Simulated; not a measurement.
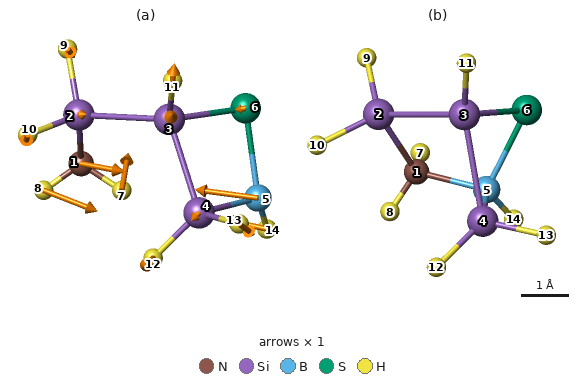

The structure of BSi₃NH₈S before (left) and after (right) a relaxation, at one scale. The orange arrows give the displacements, at their true length.

A ball-and-stick model, seen from a free direction.

The run was meant to prepare an end point of a later path (inversion) calculation, from a guessed geometry; whether the relaxed structure still is that end point isn't judged here.

Method: RKS PBE-D4/def2-SVP. (no spin polarisation; force threshold 0.015 eV/Å; at most 40 steps)

Q: Describe what moved and what it gained.

A: The relaxation stopped without meeting its thresholds, so the last structure isn't shown to be converged. It used up its limit of 40 steps. B5 moves most after the best rigid fit: 1.41 Å. By element the largest moves are B 1.41 Å, H 1.29 Å, N 1.03 Å, Si 0.47 Å, S 0.24 Å. Among the contacts that change: N1–B5 4.057 → 1.637 Å, Si2–B5 4.254 → 2.910 Å, Si3–Si4 2.122 → 2.333 Å, N1–Si2 1.781 → 1.902 Å. New bonds form: N1–B5 (4.06 → 1.64 Å). Bond angles that change, for instance: Si4–Si3–H11 115.2° → 139.9°, Si2–Si3–S6 111.9° → 89.8°, N1–Si2–Si3 110.8° → 92.6°. Among other motions, torsion angles change about Si3–S6 by about 35°. Over 35 accepted moves (39 points after the start) the energy falls by 2.390 eV. The largest force component goes from 3 to 0.034 eV/Å. The line search rejected the trial steps at points 8, 25, 27, 38 of the run, counted from 0. Cost: 2.7 min on 2 threads of Arm Neoverse V1, on a shared host, peak memory 0.2 GiB.
